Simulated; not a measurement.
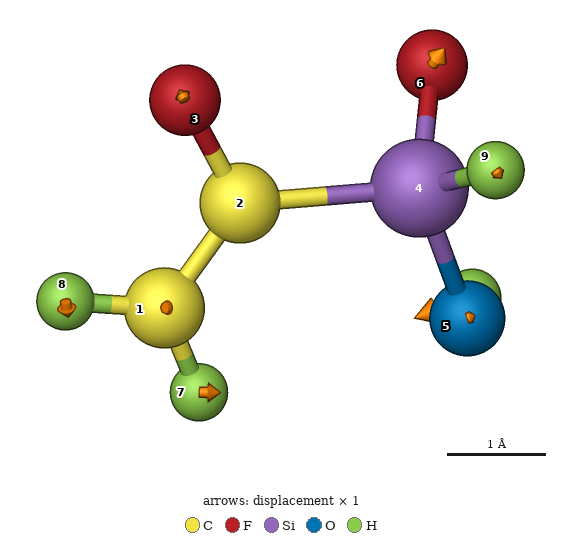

This is a relaxation of C₂H₄F₂OSi. The starting structure is drawn; orange arrows show the displacements, at their true length. The two geometries are superimposed by the best rigid fit.

The picture is a ball-and-stick view, seen at a tilt.

The run was meant to prepare an end point of a later path (torsion) calculation, from a guessed geometry; whether the relaxed structure still is that end point isn't judged here.

Theory: RKS PBE/STO-3G.

Input
```yaml
crystal:
  periodic: [false, false, false]
  atoms:
    - { symbol: C, position_ang: [-0.9701, -1.2336, 0.7528] }
    - { symbol: C, position_ang: [-0.1678, -0.1762, 0.9268] }
    - { symbol: F, position_ang: [-0.0387, 0.2762, 2.1827] }
    - { symbol: Si, position_ang: [0.8926, 0.6778, -0.389] }
    - { symbol: O, position_ang: [0.4576, 0.1146, -1.9311] }
    - { symbol: F, position_ang: [0.4398, 2.2414, -0.3899] }
    - { symbol: H, position_ang: [-1.183, -1.6169, -0.2334] }
    - { symbol: H, position_ang: [-1.5095, -1.5957, 1.5817] }
    - { symbol: H, position_ang: [2.2783, 0.5326, -0.1143] }
    - { symbol: H, position_ang: [-0.1161, 0.7287, -2.3834] }
basis:
  gaussian: { orbitals: STO-3G }
hamiltonian:
  xc: pbe
relax:
  f_tol: 0.015
  max_steps: 40
```

Run as
```bash
dft run input.yaml --threads 1 --pin off --max-ram 2048MiB --backend cpu --events-out ev --progress --plain --runs-dir out
```

Atoms of which element are displaced furthest, and by how much?

Answer. Hydrogen: up to 0.66 Å, against 0.26 Å for fluorine.

Describe the change and its energy.

Answer. The energy falls by 57.0 kJ/mol in 13 accepted moves (16 points after the start). The largest force component goes from 3.7 to 0.015 eV/Å. The line search rejected the trial steps at points 5, 7, 11 of the run, counted from 0. H10 moves most after the best rigid fit: 0.66 Å. By element the largest moves are H 0.66 Å, F 0.26 Å, C 0.12 Å, O 0.09 Å, Si 0.08 Å. Near-neighbour distances that change, for instance: O5–H10 0.954 → 1.034 Å, C1–H8 1.053 → 1.101 Å, Si4–H9 1.420 → 1.463 Å, C2–F3 1.341 → 1.383 Å. Among the angles between lasting bonds that change: Si4–O5–H10 111.8° → 103.3°, O5–Si4–H9 113.1° → 105.0°, O5–Si4–F6 104.3° → 110.5°. Among other motions, groups turn about Si4–O5 by about 50°. Cost: 41 s on 1 thread of Arm Neoverse V2, on a shared host, peak memory 0.15 GiB.

Limits of the set-up: STO-3G is a minimal basis, so the numbers are rough.
